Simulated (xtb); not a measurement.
# Polarizability calculation of AlNH₂Cl

- system: AlNH₂Cl, multiplicity 2
- method: PTB (xtb 6.7.1 later snapshot)

The geometry comes from this level: PBE0-D4/def2-TZVP.

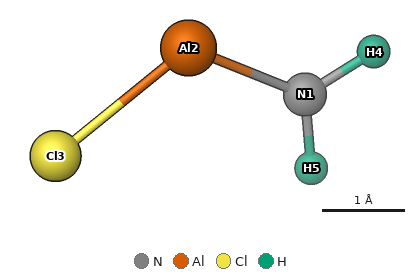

Fig. 1: The input geometry (ball-and-stick view, seen at a tilt; atoms are numbered from 1 in the order of the input). Sticks mark near contacts. Bond lengths as drawn: Al–Cl 2.12 Å, Al–N 1.76 Å and H–N 1.01 Å.

## The input (struc.xyz)
```
5

N     -0.54940000     0.46170000    -0.23200000
Al     0.40260000    -0.29160000     1.04910000
Cl     1.90700000    -1.64970000     0.44080000
H     -1.29360000     1.12330000    -0.08350000
H     -0.41660000     0.28270000    -1.21590000
```

## File xtb.inp
```
$chrg 0
$spin 1
$end
```

Machine: 1 thread of Arm Neoverse V2, 24 GiB of memory available, shared host.

Launch command:
```bash
xtb struc.xyz --input xtb.inp --alpha --ptb -P 1 > struc.out 2> xtb.err
```

## Output
```
* xtb version 6.7.1
   ID    Z sym.   atoms
    1    7 N      1
    2   13 Al     2
    3   17 Cl     3
    4    1 H      4, 5

           -------------------------------------------------
          |                Calculation Setup                |
           -------------------------------------------------

          program call               : xtb struc.xyz --input xtb.inp --alpha --ptb -P 1
          coordinate file            : struc.xyz
          omp threads                :                     1

           -------------------------------------------------
          |                      P T B                      |
           -------------------------------------------------

                              @@@ @

          ...................................................
          :                      SETUP                      :
          :.................................................:
          :  # atomic orbitals                  49          :
          :  # shells                           21          :
          :  # electrons                        17          :
          :  # open shells                       1          :
          :  max. iterations                     2          :
          :  Hamiltonian                       PTB          :
          :  PC potential                    false          :
          :  electronic temp.          300.0000000     K    :
          :  -> integral cutoff          0.2500000E+02      :
          :  verbosity level                     2          :
          ...................................................

          --- Calculation progress: ---
              1st iteration...
              2nd iteration...
          --- Two-step SCF done. ---

           -------------------------------------------------
          |                Property Printout                |
           -------------------------------------------------

    * Orbital Energies and Occupations

         #    Occupation            Energy/Eh            Energy/eV
      -------------------------------------------------------------
         1        2.0000           -1.0180090             -27.7014
         2        2.0000           -0.9596391             -26.1131
         3        2.0000           -0.6279894             -17.0885
         4        2.0000           -0.5465760             -14.8731
         5        2.0000           -0.4816824             -13.1072
         6        2.0000           -0.4385519             -11.9336
         7        2.0000           -0.4369511             -11.8900
         8        2.0000           -0.3460392              -9.4162
         9        1.0000           -0.1575873              -4.2882 (HOMO)
        10                          0.1248364               3.3970 (LUMO)
        11                          0.1331022               3.6219
        12                          0.1884018               5.1267
        13                          0.2280554               6.2057
        14                          0.2408177               6.5530
        15                          0.2435105               6.6263
        16                          0.2483352               6.7575
        17                          0.2766196               7.5272
        18                          0.3813036              10.3758
        19                          0.4369227              11.8893
        20                          0.4622088              12.5773
       ...                                ...                  ...
        49                         83.9511536            2284.4272
      -------------------------------------------------------------
                  HL-Gap            0.2824237 Eh            7.6851 eV
             Fermi-level            0.0000000 Eh            0.0000 eV

    * Atomic partial charges (q)     Shell populations (p)
    ------------------------------------------------------------------------------------
      #  sym   q                     1          2          3          4          5
    ------------------------------------------------------------------------------------
      1  N    -0.26331               0.76872    0.33603    2.79246    1.30220    0.06390
      2  Al    0.41972               0.67872    0.31008    0.87223    0.26582    0.45343
      3  Cl   -0.16842               1.30291    0.51805    4.04838    1.27162    0.02746
      4  H     0.00419               0.60970    0.12812    0.25799
      5  H     0.00781               0.60984    0.12171    0.26064
    ------------------------------------------------------------------------------------
      total:   0.00000

Wiberg/Mayer (AO) data.
largest (>0.10) Wiberg bond orders for each atom

 ---------------------------------------------------------------------------
     #   Z sym  total        # sym  WBO       # sym  WBO       # sym  WBO
 ---------------------------------------------------------------------------
     1   7      3.248 --     2      1.145     4      1.046     5      1.032
     2  13      2.209 --     1      1.145     3      0.993
     3  17      1.033 --     2      0.993
     4   1      1.107 --     1      1.046
     5   1      1.086 --     1      1.032
 ---------------------------------------------------------------------------

Topologies differ in total number of bonds
Writing topology from bond orders to xtbtopo.mol

 --------------------------------------
    Molecular dipole moment (a.u.)
    X        Y        Z
 --------------------------------------
   -0.4671   0.4324   0.3622
 --------------------------------------
    Total dipole moment (a.u. / Debye):
    0.7324   1.8616

 --------------------------------------
    Molecular quadrupole tensor: (a.u.)
         X         Y         Z
    X   -2.3870
    Y    4.6563   -1.8874
    Z    0.3050    0.2842    4.2744

 --------------------------------------
    Numerical polarizability tensor: (a.u.)
         X         Y         Z
    X   54.3439  -17.2696    3.1485
    Y  -17.2696   49.4207   -1.9361
    Z    3.1485   -1.9361   47.4657
 --------------------------------------
    Total isotropic dipole polarizability (a.u. / Å³):
   50.4101   7.4700

------------------------------------------------------------------------
------------------------------------------------------------------------
 total:
 *  cpu-time:     0 d,  0 h,  0 min,  0.010 sec
 * ratio c/w:     1.000 speedup
 SCF:
 *  cpu-time:     0 d,  0 h,  0 min,  0.009 sec
 * ratio c/w:     1.000 speedup
```

## Standard error
```
normal termination of xtb
```

## Results in brief

```tsv
quantity	value
outcome	converged
electrons treated	17
dipole moment	1.86 D
peak memory	0.072 GiB
```

## Notes

Further notes kept with the run: no spin polarisation: high-spin states lie too high.
